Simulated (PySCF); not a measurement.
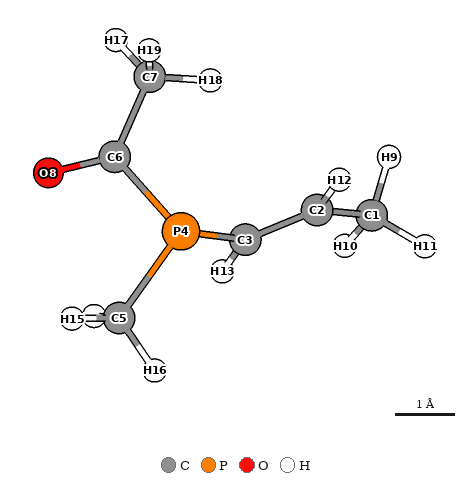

The input geometry (ball-and-stick view, seen at a tilt; atoms are numbered from 1 in the order of the input). Bond lengths as drawn: C–C 1.33 to 1.50 Å, C–H 1.08 to 1.09 Å, C–O 1.20 Å and C–P 1.82 to 1.87 Å.

# Run report: C₆H₁₁OP, excited-state calculation

The run: excited-state calculation of C₆H₁₁OP. Method and program: TDDFT KT2/3-21G, vertical, gas phase, core orbitals frozen in the response (PySCF 2.14.0).

The geometry comes from this level: GFN2-xTB. It belongs to a series of runs on one base structure; here: KT2/3-21G; 6 states; guess atom.

**Input file**
```
{"job": {"kind": "uv", "xc": "KT2", "basis": "3-21G", "nstates": 6, "ntriplets": 5, "tda": false, "scf": {"guess": "atom"}}, "charge": 0, "multiplicity": 1}
C      2.927845     0.766521    -0.016145
C      1.717777     0.082970     0.522270
C      0.693891    -0.327167    -0.215088
P     -0.762902    -1.156743     0.498544
C     -1.302494    -2.103172    -0.988460
C     -1.910701     0.305215     0.290714
C     -1.653683     1.431431     1.247430
O     -2.812717     0.280849    -0.505482
H      3.050124     1.741616     0.455246
H      2.856387     0.900501    -1.093039
H      3.818759     0.180640     0.208771
H      1.703601    -0.077986     1.592985
H      0.695095    -0.197605    -1.292301
H     -1.432560    -1.437550    -1.840817
H     -2.252064    -2.587646    -0.768567
H     -0.557525    -2.865725    -1.210780
H     -2.157665     2.338941     0.922829
H     -0.583857     1.599990     1.353233
H     -2.047114     1.134171     2.219464
```

The first line tells a small driver script what to run in PySCF; the rest is the geometry in Å.

Launched with:
```bash
OMP_NUM_THREADS=1 python <driver script> task.json out
```

**What the program printed**
```
final grid: 149480 points
cycle   1  E = -655.9180245841  dE =  1.915e+00  |g| = 1.357e+00  |ddm| = 4.657e+00
cycle   2  E = -655.2143001218  dE =  7.037e-01  |g| = 2.133e+00  |ddm| = 4.003e+00
cycle   3  E = -656.2058668599  dE = -9.916e-01  |g| = 8.081e-01  |ddm| = 3.328e+00
cycle   4  E = -656.3584184554  dE = -1.526e-01  |g| = 1.059e-01  |ddm| = 9.887e-01
cycle   5  E = -656.3600527292  dE = -1.634e-03  |g| = 6.253e-02  |ddm| = 2.462e-01
cycle   6  E = -656.3611238623  dE = -1.071e-03  |g| = 2.645e-02  |ddm| = 1.145e-01
cycle   7  E = -656.3613005985  dE = -1.767e-04  |g| = 8.280e-03  |ddm| = 3.468e-02
cycle   8  E = -656.3613198291  dE = -1.923e-05  |g| = 1.693e-03  |ddm| = 1.349e-02
cycle   9  E = -656.3613205470  dE = -7.179e-07  |g| = 5.525e-04  |ddm| = 3.201e-03
cycle  10  E = -656.3613206343  dE = -8.723e-08  |g| = 1.570e-04  |ddm| = 1.048e-03
cycle  11  E = -656.3613206394  dE = -5.075e-09  |g| = 7.321e-05  |ddm| = 3.132e-04
cycle  12  E = -656.3613206412  dE = -1.888e-09  |g| = 9.336e-06  |ddm| = 1.595e-04
cycle  13  E = -656.3613206412  dE = -4.547e-13  |g| = 1.097e-05  |ddm| = 3.065e-05
converged SCF energy = -656.3613206412

Static polarisability (au): isotropic 86.714, principal 65.952 82.267 111.924

Singlet excitations
state   eV       nm        f      main configurations
  1   3.6858    336.4   0.00964   H->L 0.99
  2   4.6920    264.2   0.02372   H->L+1 0.69, H-1->L 0.26
  3   5.1496    240.8   0.05731   H-1->L 0.63, H-2->L 0.16, H->L+1 0.15
  4   5.5206    224.6   0.07841   H-2->L 0.71, H-2->L+1 0.10, H->L+1 0.09
  5   5.8031    213.7   0.00286   H-1->L+1 0.86, H->L+2 0.13
  6   5.8479    212.0   0.00548   H->L+2 0.83, H-1->L+1 0.12

Triplet excitations (Tamm-Dancoff, eV): 3.1100 4.0377 4.4961 4.8713 5.4518
```

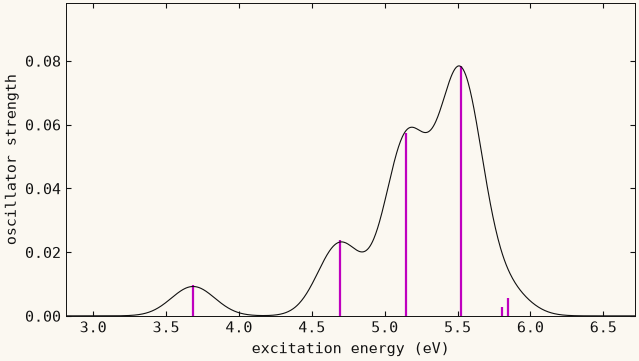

Computed excitations as sticks (degenerate states added up, dark ones marked on the axis), with a Gaussian envelope of 0.35 eV full width at half maximum, scaled to the tallest. Of the 6 states the lowest lies at 3.69 eV (f = 0.010); the strongest line is at 5.52 eV, or 225 nm (f = 0.078).

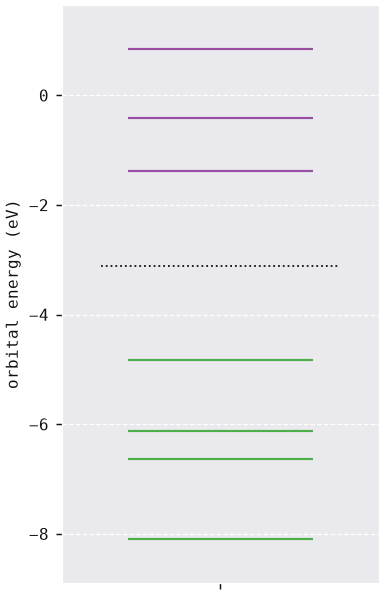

Orbital energies near the frontier; the dotted line parts filled from empty levels, and levels within 0.02 eV of each other stand side by side. Highest filled −4.84 eV, lowest empty −1.37 eV, 3.47 eV apart.

**Summary**

```json
{"quantity": "outcome", "value": "converged"}
{"quantity": "total energy", "value": "−656.361321 hartree"}
{"quantity": "HOMO", "value": "−4.84 eV"}
{"quantity": "LUMO", "value": "−1.37 eV"}
{"quantity": "dipole moment", "value": "2.30 D"}
{"quantity": "mean polarisability", "value": "86.71 a.u."}
{"quantity": "lowest singlet excitation", "value": "3.69 eV"}
{"quantity": "hardware", "value": "1 CPU thread, shared host"}
{"quantity": "wall time", "value": "16 s"}
{"quantity": "peak memory", "value": "0.49 GiB"}
```

Settings chosen away from the usual ones: KT2/3-21G; 6 states; guess atom.

Hardware used: one thread of Intel Xeon Platinum 8488C. The machine was shared with other jobs.
